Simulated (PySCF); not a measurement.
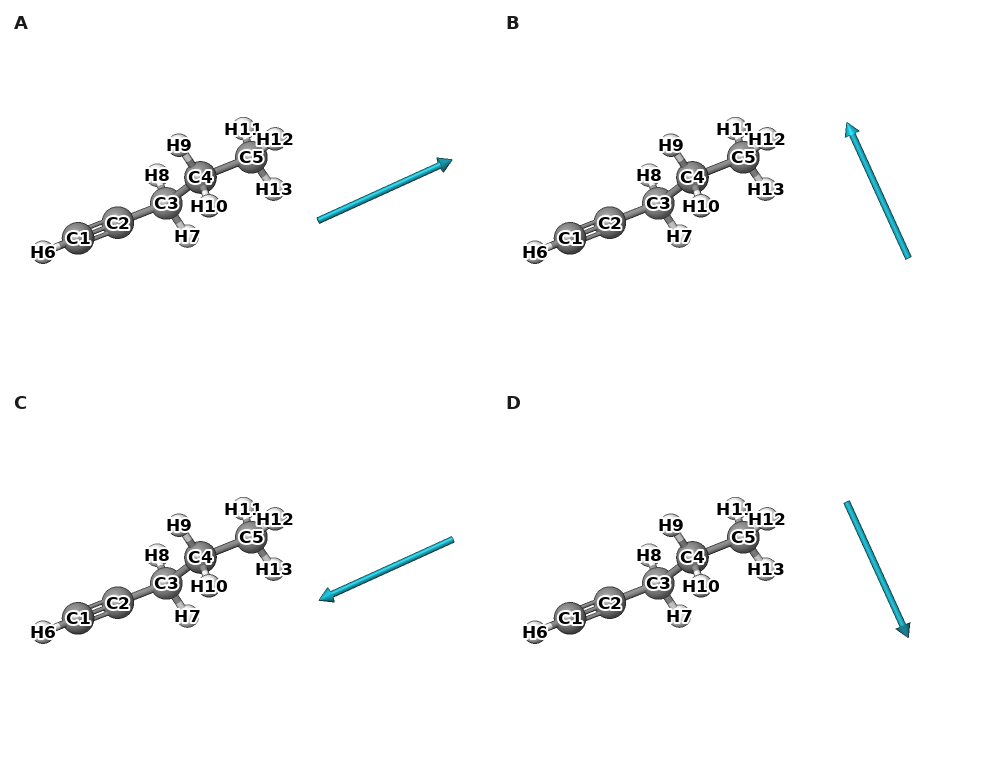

The same molecule four times, each with an arrow. The computed structure is the end point of a GFN2-xTB optimisation. No frequency run is at hand to confirm it as a minimum. Properties computed with B3LYP/pcJ-1, gas phase (PySCF 2.14.0).

Which arrow points along the dipole moment, from the negative to the positive end?

A. The dipole moment is 0.83 D; it points from the side of H6 to the side of H12 (the outermost atoms at the two ends).

Cost: the B3LYP/pcJ-1 indirect spin-spin coupling run behind this (13 atoms in its input) needed 49 s on one thread (processor not recorded).
